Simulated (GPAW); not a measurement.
# SnO and PbO side by side

SnO and PbO in single layers of one structure, both calculated in GPAW with the LDA functional. They differ in one element alone, Sn and Pb, which stand in one column of the periodic table. Each panel has its zero at its own valence-band top.

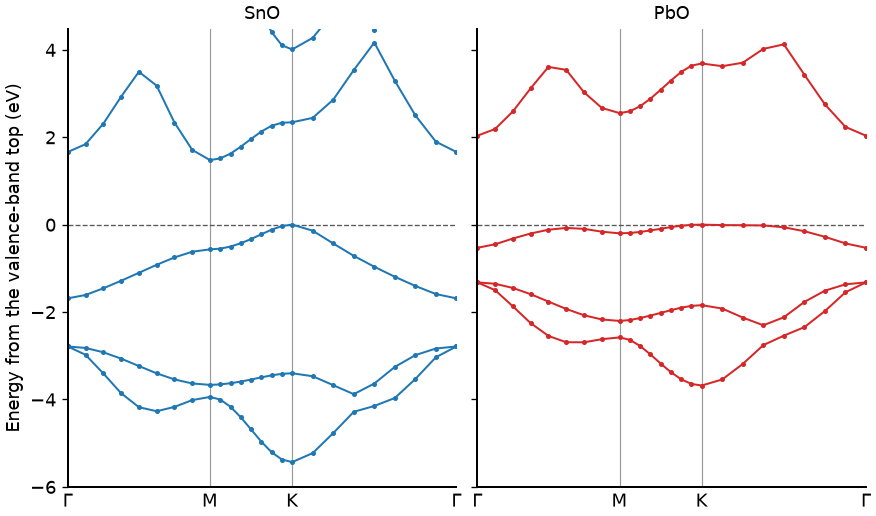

| compound | a (Å) | gap on the path (eV) | kind | valence top | conduction bottom |
| --- | --- | --- | --- | --- | --- |
| SnO | 3.23 | 1.48 | indirect | K | M |
| PbO | 3.44 | 2.03 | indirect | K | Γ |

From SnO to PbO the gap rises, from 1.48 to 2.03 eV. Both gaps are indirect on this path. Spin–orbit coupling is left out, which matters most for the heaviest of them.

Wall times in the study that this comes from, which may hold more runs than are used here (GPAW, LDA, 2 atoms, cutoff 600 eV), on shared hosts:

| run | formula | k-mesh | hardware | wall time |
| --- | --- | --- | --- | --- |
| SCF | SnO | 12×12×1 | 4 MPI ranks of Arm Neoverse V1 | 7.9 s |
| bands | SnO | – | 4 MPI ranks of Arm Neoverse V1 | 8.6 s |
| SCF | PbO | 12×12×1 | 4 MPI ranks of Arm Neoverse V2 | 6.8 s |
| bands | PbO | – | 4 MPI ranks of Arm Neoverse V2 | 9.1 s |

Each time is that of one step. Some steps read the files of earlier runs, which need not all be listed here.
